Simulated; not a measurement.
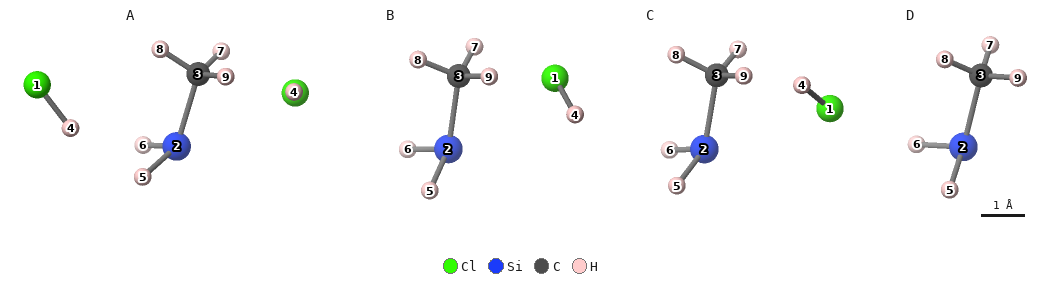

4 geometries from one relaxation of CH6ClSi (multiplicity 2), in shuffled order. Style: ball-and-stick. Shown at a tilt.

The run was meant to prepare an end point of a later path (reaction) calculation, from a guessed geometry; whether the relaxed structure still is that end point isn't judged here.

All numbers below come from an electronic-structure code, UKS PBE0/def2-SVP. Settings: collinear spin; force threshold 0.03 eV/Å; at most 50 steps.

Q: Put them in the order of the run, from the start to the converged end.

A: D, B, C, A. They are steps 0, 12, 23, 36, at +2.11 kcal/mol, +1.05 kcal/mol, +0.58 kcal/mol relative to the last. The atom that moves furthest after the best rigid fit is H4 (1.60 Å). Largest moves by element: H 1.60 Å, Cl 0.85 Å, Si 0.20 Å, C 0.08 Å. Near-neighbour distances that change, for instance: Cl1–H4 1.308 → 1.292 Å, Si2–H5 1.497 → 1.506 Å. Over 26 accepted moves (36 points after the start) the energy falls by 2.11 kcal/mol. The largest force component goes from 0.59 to 0.016 eV/Å. The line search rejected the trial steps at points 2, 5, 8, 13, 19, 20, 24, 28 and more of the run, counted from 0. The forces were under the threshold at step 21 (counted from 0), but the run went on from there. Cost: 59 s on 2 threads of Intel(R) Xeon(R) Platinum 8488C (Sapphire Rapids) (shared host), peak memory 0.22 GiB.

Limits of the set-up: the start holds two separate molecules, 3.0 Å apart at their closest, whose relative position is a soft coordinate and is computed without a dispersion correction.
